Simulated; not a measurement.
# K₂Na₂CaMg₂Al₄Fe₃Si₁₇O₄₈ glass: distribution of bond angles

A K₂Na₂CaMg₂Al₄Fe₃Si₁₇O₄₈ glass at 2.70 g/cm³. The cell comes from a melt at 3000 K, run with Guillot and Sator's pair potential (2007) with the boron terms of Wang and co-workers (2018) and cooled to 300 K at 50 K/ps. After that the atoms were relaxed with PBE in the fixed cell.

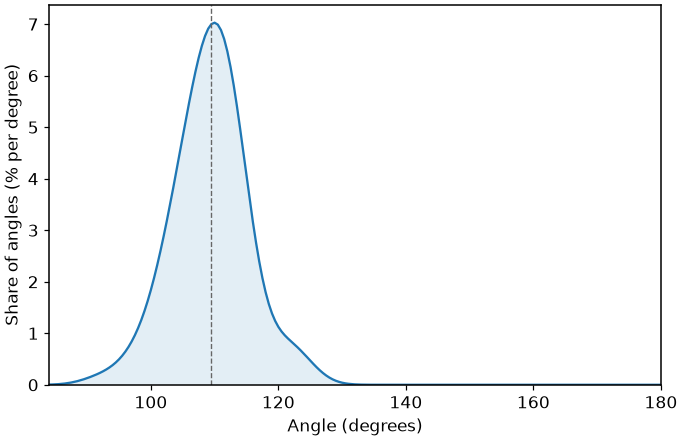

The O–Si–O angles average 109.3° with a standard deviation of 5.6°; every Si atom has four neighbours, and a regular tetrahedron has 109.5° (dashed). The curve is smoothed by 3°.

Unless a measurement is named, the values are calculated.

The run (relaxation of atoms, PBE, spin-polarised, K2Na2CaMg2Al4Fe3Si17O48, 79 atoms, k-mesh 1×1×1, cutoff 420 eV) took 4.7 min on 4 threads of Intel Xeon Platinum 8259CL at 2.50GHz (Skylake/Cascade Lake), shared host.
